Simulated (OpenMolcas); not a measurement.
Excited-state calculation of SnCl$_{4}$ (part 1 of 3)

SnCl$_{4}$, SMILES [Cl][Sn]([Cl])([Cl])[Cl], computed with CASPT2/ANO-RCC-VDZ, DKH2 (OpenMolcas 26.06).

The geometry comes from this level: PBE0-D4/def2-TZVP.

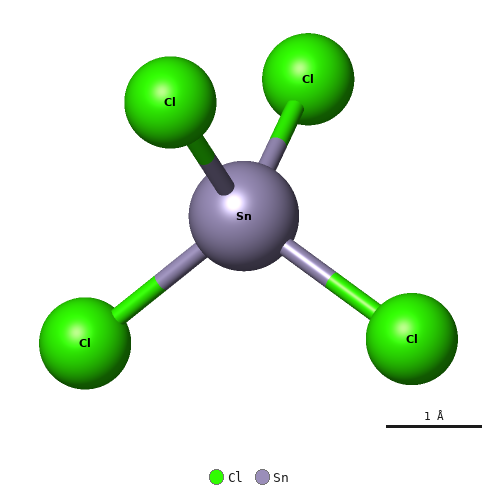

**Figure 1.** The structure as given in the input (ball-and-stick view, seen at a tilt). Sticks mark near contacts.

**Input file**
```
* Cl4Sn CASPT2
>>> EXPORT MOLCAS_PRINT=2

&gateway
 basisset
 Cl.ANO-RCC-VDZ....
 Cl1 -1.096620 -0.161700 2.000940 angstrom
 Cl3 1.898840 -1.273760 0.066050 angstrom
 Cl4 -1.361990 -0.748170 -1.678550 angstrom
 Cl5 0.559780 2.183620 -0.388420 angstrom
 End of Basis
 basisset
 Sn.ANO-RCC-VDZ....
 Sn2 -0.000010 0.000000 -0.000030 angstrom
 End of Basis
 ricd

&seward
 relativistic=R02E00

&rasscf
 fileorb=$CurrDir/step2.RasOrb
 spin=1
 nactel=2 0 0
 inactive=58
 ras2=2
 ciroot=2 2 1
 orblisting=Nothing
 orbappear=Compact

&caspt2
 rmultistate=all
 ipea=0.5
 sig2=0.3
```

Hardware: 1 thread of AMD EPYC (Zen 3), 128 GiB of memory available, shared host.

Run as:
```bash
export MOLCAS_MEM=1860
pymolcas step7.input > step7.log
```

**What the program printed**
```
--- Start Module: gateway ---

                                              &GATEWAY

                       available to each process: 1.9 GB of memory, 1 thread

++    Symmetry information:
      ---------------------

                    Character Table for C1

                             E
                    a        1  x, y, xy, Rz, z, xz, Ry, yz, Rx, I
--

++    Basis set information:
      ----------------------

      Basis set label: CL.ANO-RCC...4S3P.

      Electronic valence basis set:
      ------------------
      Associated Effective Charge  17.000000 au
      Associated Actual Charge     17.000000 au
      Nuclear Model: Point charge

      Shell  nPrim  nBasis  Cartesian Spherical Contaminant
         s      17       4        X
         p      12       3        X

      Basis set label: SN.ANO-RCC...6S5P2D.

      Electronic valence basis set:
      ------------------
      Associated Effective Charge  50.000000 au
      Associated Actual Charge     50.000000 au
      Nuclear Model: Point charge

      Shell  nPrim  nBasis  Cartesian Spherical Contaminant
         s      22       6        X
         p      19       5        X
         d      13       2                 X
--

++    Molecular structure info:
      -------------------------

                    ************************************************
                    **** Cartesian Coordinates / bohr, angstrom ****
                    ************************************************

     Center  Label                x              y              z                     x              y              z
        1      CL1             -2.072311      -0.305569       3.781229             -1.096620      -0.161700       2.000940
        2      CL3              3.588288      -2.407058       0.124816              1.898840      -1.273760       0.066050
        3      CL4             -2.573788      -1.413836      -3.172000             -1.361990      -0.748170      -1.678550
        4      CL5              1.057831       4.126444      -0.734007              0.559780       2.183620      -0.388420
        5      SN2             -0.000019       0.000000      -0.000057             -0.000010       0.000000      -0.000030

                    ***************************************
                    *    InterNuclear Distances / bohr    *
                    ***************************************

               1 CL1           2 CL3           3 CL4           4 CL5           5 SN2
    1 CL1      0.000000
    2 CL3      7.058894        0.000000
    3 CL4      7.058833        7.058800        0.000000
    4 CL5      7.058887        7.058855        7.058836        0.000000
    5 SN2      4.322718        4.322668        4.322551        4.322646        0.000000

                    *******************************************
                    *    InterNuclear Distances / angstrom    *
                    *******************************************

               1 CL1           2 CL3           3 CL4           4 CL5           5 SN2
    1 CL1      0.000000
    2 CL3      3.735406        0.000000
    3 CL4      3.735373        3.735356        0.000000
    4 CL5      3.735402        3.735385        3.735375        0.000000
    5 SN2      2.287484        2.287458        2.287395        2.287446        0.000000
--

            Nuclear Potential Energy           1032.20438588 au

--- Stop Module: gateway /rc=_RC_ALL_IS_WELL_ ---
--- Module gateway spent 6 seconds ---

--- Start Module: seward ---

                                              &SEWARD

                       available to each process: 1.9 GB of memory, 1 thread

               SEWARD will generate:
                  Multipole Moment integrals up to order  2
                  Kinetic Energy integrals
                  Nuclear Attraction integrals (point charge)
                  One-Electron Hamiltonian integrals
                  Velocity integrals
                  Relativistic Douglas-Kroll-Hess integrals:
                    - Parametrization         : EXP
                    - DKH order of Hamiltonian: 2
                    - DKH order of Properties : 0
                         - multipole moment operators
                         - electric potential operators
                         - contact operators
                  Orbital angular momentum around ( -0.0000  -0.0000  -0.0000 )
                  Velocity quadrupole around ( -0.0000  -0.0000  -0.0000 )
                  Atomic mean-field integrals
                  RI decomposed two-electron repulsion integrals stored Cholesky style
                   - acCD auxiliary basis
                   - CD Threshold:   1.00E-04

                   Integrals are discarded if absolute value <: 1.00E-14
                   Integral cutoff threshold is set to       <: 1.00E-16

            Nuclear Potential Energy           1032.20438588 au

      Basis set specifications :
      Symmetry species         a
      Basis functions           83

--- Stop Module: seward /rc=_RC_ALL_IS_WELL_ ---
--- Module seward spent 5 seconds ---

--- Start Module: rasscf ---

                                              &RASSCF

                       available to each process: 1.9 GB of memory, 1 thread

      Header of the ONEINT file:
      --------------------------

      OrdInt status: non-squared

      Cartesian coordinates in angstrom:
      -----------------------------------------------------
      No.  Label        X            Y            Z
      -----------------------------------------------------
       1   CL1       -1.09662000  -0.16170000   2.00094000
       2   CL3        1.89884000  -1.27376000   0.06605000
       3   CL4       -1.36199000  -0.74817000  -1.67855000
       4   CL5        0.55978000   2.18362000  -0.38842000
       5   SN2       -0.00001000   0.00000000  -0.00003000
      -----------------------------------------------------
      Nuclear repulsion energy = 1032.20438588

++    Wave function specifications:
      -----------------------------

      Number of closed shell electrons         116
      Number of electrons in active shells       2
      Max number of holes in RAS1 space          0
      Max nr of electrons in RAS3 space          0
      Number of inactive orbitals               58
      Number of active orbitals                  2
      Number of secondary orbitals              23
      Spin quantum number                      0.0
      State symmetry                             1
--

++    Orbital specifications:
      -----------------------

      Symmetry species                           1
                                                 a
      Frozen orbitals                            0
      Inactive orbitals                         58
      Active orbitals                            2
      RAS1 orbitals                              0
      RAS2 orbitals                              2
      RAS3 orbitals                              0
      Secondary orbitals                        23
      Deleted orbitals                           0
      Number of basis functions                 83
--

++    CI expansion specifications:
      ----------------------------

      Number of CSFs                             3
      Number of spin combinations                3
      Number of determinants                     4
      Number of root(s) required                 2
      Root chosen for geometry opt.              2
      CI roots used                              1     2
      weights                                0.500 0.500
      highest root included in the CI            2
      max. size of the explicit Hamiltonian      3
--

++    Optimization specifications:
      ----------------------------

      RASSCF algorithm: LK RI/DF
      Maximum number of macro iterations       200
      Maximum number of SX iterations          100
      Threshold for RASSCF energy            1.000E-08
      Threshold for max MO rotation          1.000E-01
      Threshold for max BLB element          1.000E-04
      Level shift parameter                  5.000E-01
      Make Quasi-Newton update
--

      The MO-coefficients are taken from the file:
      step2.RasOrb
      Title: RASSCF average (pseudo-natural) orbitals

      Total molecular charge    0.00

      ************************************************************************************************************************
      *                                            Wave function control section                                             *
      ************************************************************************************************************************

                                         RASSCF iterations: Energy and convergence statistics
                                         ----------------------------------------------------

          iter iter root      energy       change     param      element    value   shift minimum  type update hh:mm:ss
 Nr of preliminary CI iterations:   1
      Total energies have been shifted. Add                -8000.00 au
        1   1   74    0   -15.95261206    0.00E+00  -1.72E-01*  60  64 1 -7.48E-02*  0.22   0.00    SX    NO    0:00:00
        2   1   32    0   -16.00614794   -5.35E-02* -1.03E-01*  60  64 1 -5.02E-02*  0.23   0.00    SX    NO    0:00:00
        3   1   18    0   -16.02776359   -2.16E-02* -7.18E-02   60  64 1 -3.00E-02*  0.24   0.00    SX    NO    0:00:00
        4   1   15    0   -16.03707998   -9.32E-03* -6.04E-02   60  61 1 -2.14E-02*  0.25   0.00    SX    NO    0:00:00
        5   1    8    0   -16.04175843   -4.68E-03* -7.25E-02   60  61 1 -1.82E-02*  0.25   2.50    LS   YES    0:00:00
        6   1    9    0   -16.04560901   -3.85E-03* -7.80E-02   60  61 1 -1.40E-02*  0.26   2.37    LS   YES    0:00:00
        7   1   10    0   -16.04757779   -1.97E-03* -6.78E-02   47  59 1 -9.64E-03*  0.26   1.36    QN   YES    0:00:00
        8   1    9    0   -16.04964658   -2.07E-03* -1.73E-01*  60  64 1  1.01E-02*  0.26   2.50    QN   YES    0:00:00
        9   1    8    0   -16.05478593   -5.14E-03* -1.51E-01*  51  59 1 -1.02E-02*  0.26   2.50    LS   YES    0:00:00
       10   1    8    0   -16.05751769   -2.73E-03*  1.47E-01*  51  59 1 -1.20E-02*  0.26   1.63    QN   YES    0:00:00
       11   1   13    0   -16.05966742   -2.15E-03* -1.32E-01*  51  59 1 -1.15E-02*  0.26   1.48    QN   YES    0:00:00
       12   1    7    0   -16.06183411   -2.17E-03* -1.21E-01*  60  61 1  1.11E-02*  0.26   1.81    QN   YES    0:00:00
       13   1    6    0   -16.06451746   -2.68E-03* -8.51E-02   60  61 1  9.15E-03*  0.26   1.86    QN   YES    0:00:00
       14   1    6    0   -16.06634838   -1.83E-03* -5.23E-02   60  64 1 -6.34E-03*  0.27   1.71    LS   YES    0:00:00
       15   1    6    0   -16.06672488   -3.77E-04*  2.56E-02   60  64 1 -6.34E-03*  0.27   1.15    QN   YES    0:00:00
       16   1    6    0   -16.06708809   -3.63E-04*  1.87E-02   51  69 1  3.51E-03*  0.28   1.76    LS   YES    0:00:00
       17   1    5    0   -16.06717629   -8.82E-05* -1.92E-02   51  64 1  2.19E-03*  0.28   1.09    QN   YES    0:00:00
       18   1    5    0   -16.06722087   -4.46E-05* -7.56E-03   51  64 1  8.27E-04*  0.28   0.88    QN   YES    0:00:00
       19   1    5    0   -16.06723058   -9.70E-06*  9.01E-04   51  69 1 -2.81E-04*  0.28   1.05    QN   YES    0:00:00
       20   1    4    0   -16.06723124   -6.60E-07*  3.72E-04   55  62 1 -6.26E-05   0.28   1.21    QN   YES    0:00:00
       21   1    4    0   -16.06723130   -6.45E-08*  8.24E-05   55  62 1 -2.80E-05   0.28   1.14    QN   YES    0:00:00
       22   1    4    0   -16.06723131   -1.16E-08* -9.64E-05   54  59 1  1.10E-05   0.28   1.34    QN   YES    0:00:00
       23   1    3    0   -16.06723132   -7.57E-09  -3.14E-04   54  59 1  1.41E-05   0.28   2.50    QN   YES    0:00:00
      Convergence after 23 iterations
       24   1    3    0   -16.06723134   -2.10E-08* -3.14E-04   54  63 1 -4.10E-05   0.28   2.50    QN   YES    0:00:00

      ************************************************************************************************************************
                                                      Wave function printout:
                       occupation of active orbitals, and spin coupling of open shells (u,d: Spin up or down)
      ************************************************************************************************************************

      Note: transformation to natural orbitals
      has been made, which may change the order of the CSFs.

      printout of CI-coefficients larger than  0.05 for root  1
      energy=   -8016.199229
      conf/sym  11     Coeff  Weight
             1  20   0.99970 0.99940

      printout of CI-coefficients larger than  0.05 for root  2
      energy=   -8015.935233
      conf/sym  11     Coeff  Weight
             2  ud   0.99982 0.99965

      Natural orbitals and occupation numbers for root  1
      sym 1:   1.999489   0.000511

      Natural orbitals and occupation numbers for root  2
      sym 1:   1.026048   0.973952

      ************************************************************************************************************************
      *                                                    Final results                                                     *
      ************************************************************************************************************************

++    Final optimization conditions:
      ------------------------------

      Average CI energy                           -8016.06723134
      RASSCF energy for state  2                  -8015.93523324
      Super-CI energy                                -0.00000000
      RASSCF energy change                           -0.00000002
      Max change in MO coefficients              -3.023E-04
      Max non-diagonal density matrix element    -3.144E-04
      Maximum BLB matrix element                 -4.102E-05
      (orbital pair  54,  63 in symmetry   1)
      Norm of electronic gradient            7.702E-02
--

      Final state energy(ies):
      ------------------------

::    RASSCF root number  1 Total energy:  -8016.19922944
::    RASSCF root number  2 Total energy:  -8015.93523324
      Von Neumann Entropy (Root   1) =  0.00342

      Mulliken population analysis for root number:  1
      -----------------------------------------------

++    Molecular charges:
      ------------------

      Mulliken charges per centre
      ---------------------------

                CL1     CL3     CL4     CL5     SN2
      Total   17.3580 17.3317 17.3577 17.3579 48.5948

      N-E     -0.3580 -0.3317 -0.3577 -0.3579  1.4052

      Total electronic charge=  118.000000

      Total            charge=   -0.000000
--

      Expectation values of various properties for root number:  1
      -----------------------------------------------------------

++    Molecular properties:
      ---------------------

      Charge (e):
                      =   -0.0000
      Dipole Moment (debye):
      Origin of the operator (angstrom)=   -0.0000   -0.0000   -0.0000
                   X=  1.5721E-01               Y= -1.0617E-01               Z=  3.2512E-03           Total=  1.8973E-01
      Quadrupole Moment (debye*angstrom):
      Origin of the operator (angstrom)=   -0.0000   -0.0000   -0.0000
                  XX= -8.7169E+01              XY= -2.4248E-01              XZ=  1.5318E-02              YY= -8.7368E+01
                  YZ= -7.3809E-03              ZZ= -8.7531E+01
      In traceless form (debye*angstrom)
                  XX=  2.8108E-01              XY= -3.6372E-01              XZ=  2.2977E-02              YY= -1.8367E-02
                  YZ= -1.1071E-02              ZZ= -2.6272E-01
--

      LoProp population analysis for root number:  1
      -----------------------------------------------

++    LoProp analysis:
      ----------------

++    Static properties:
      ------------------

      LoProp Charges per center

                   CL1      CL3      CL4      CL5      SN2
      Nuclear     17.0000  17.0000  17.0000  17.0000  50.0000
      Electronic -17.3423 -17.3183 -17.3421 -17.3422 -48.6552

      Total       -0.3423  -0.3183  -0.3421  -0.3422   1.3448
--

      Natural Bond Order analysis for root number:  1
```

Run time: the OpenMolcas run behind this (5 atoms in its input) took 24 s of wall time on one thread of AMD EPYC 7R43 (Zen 3). The machine was shared with other jobs.
